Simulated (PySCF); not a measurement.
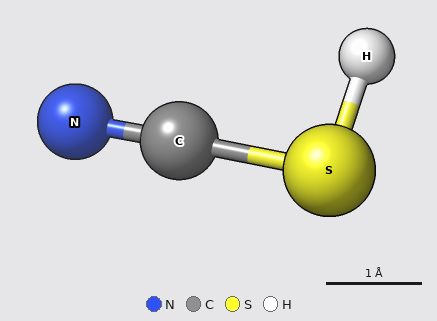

Starting structure of CHNS. A ball-and-stick model, seen at a tilt.

The start comes from GFN2-xTB. Its atoms were then displaced at random by about 0.01 Å.

All numbers below come from PySCF 2.14.0, density-fitted response routines, PBE0-D3(BJ)/def2-TZVP geometry optimisation, gas phase.

```xyz
4

N     1.7577   -0.2741   -0.2992
C     0.6341    0.0582   -0.3935
S    -0.9865    0.5414   -0.5545
H    -1.3673   -0.3508    0.3425
```

### What does the optimiser find from here?

The atom that moves furthest after the best rigid fit is H4 (0.062 Å). Largest moves by element: H 0.062 Å, S 0.037 Å, N 0.035 Å, C 0.026 Å. Some distances before and after: S3–H4 1.321 → 1.346 Å, N1–C2 1.176 → 1.154 Å, C2–S3 1.699 → 1.684 Å. Bond angles that change, for instance: C2–S3–H4 91.1° → 94.7°, N1–C2–S3 179.2° → 176.6°. The energy falls by 4.80 kJ/mol in 5 geometry steps. Cost: 9.8 s on 1 thread of Intel(R) Xeon(R) 6975P-C (shared host).

The structure at the end:

```xyz
4

N     1.7667   -0.2489   -0.3210
C     0.6514    0.0403   -0.3854
S    -0.9514    0.5310   -0.5493
H    -1.4288   -0.3478    0.3510
```

After the run, drawn alike:

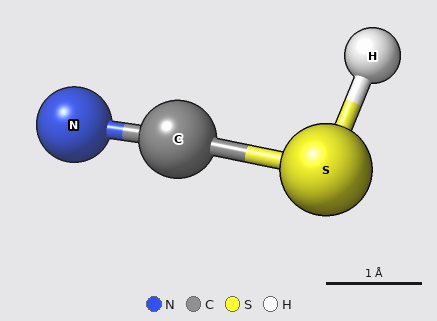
